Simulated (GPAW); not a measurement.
# Across a slab of ScAs

ScAs in the cubic space group Fm3̄m, a = 5.482 Å. An unrelaxed 11.0 Å thick slab with its faces normal to [001] was run with PBE in GPAW. The curves are averages over planes parallel to the faces: above, the electron density less that of free spherical atoms; below, what this does to the electrostatic potential. Grey lines mark the atomic planes; the vacuum lies on both sides.

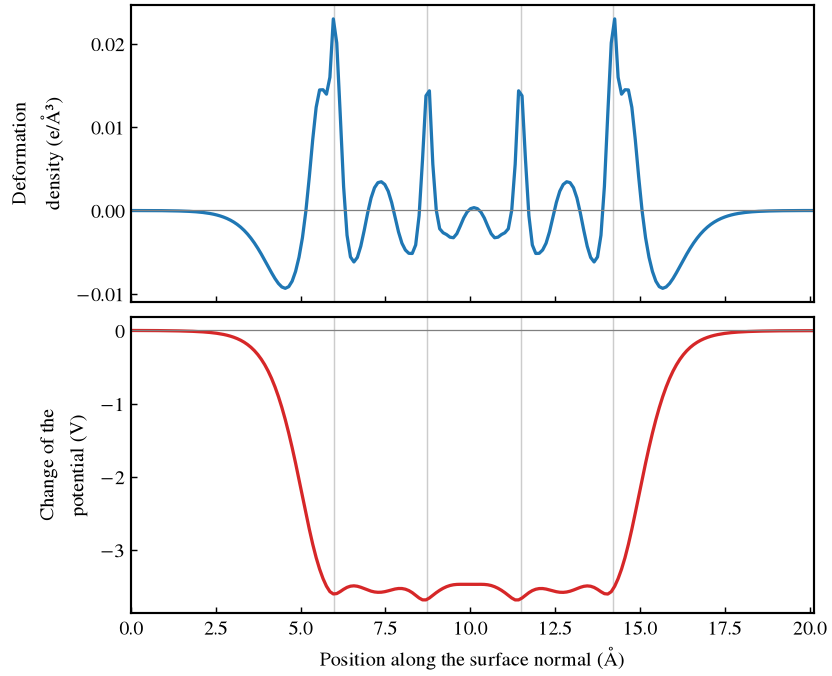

Averaged over the slab the potential changes by −3.43 V. Superposed free atoms alone have a mean inner potential of 18.79 V, so the slab comes to 15.36 V. The inner potential measures how far the electron clouds reach out, and bonding draws them in.

Unless a measurement is named, the values are calculated.

Run times and hardware (GPAW, PBE, ScAs, cutoff 450 eV), all on 4 MPI ranks of Arm Neoverse V1, shared host:

| run | atoms | k-mesh | wall time |
| --- | --- | --- | --- |
| SCF and density | 2 | 7×7×7 | 6.5 s |
| slab of the crystal | – | 3×3×1 | 2.5 min |
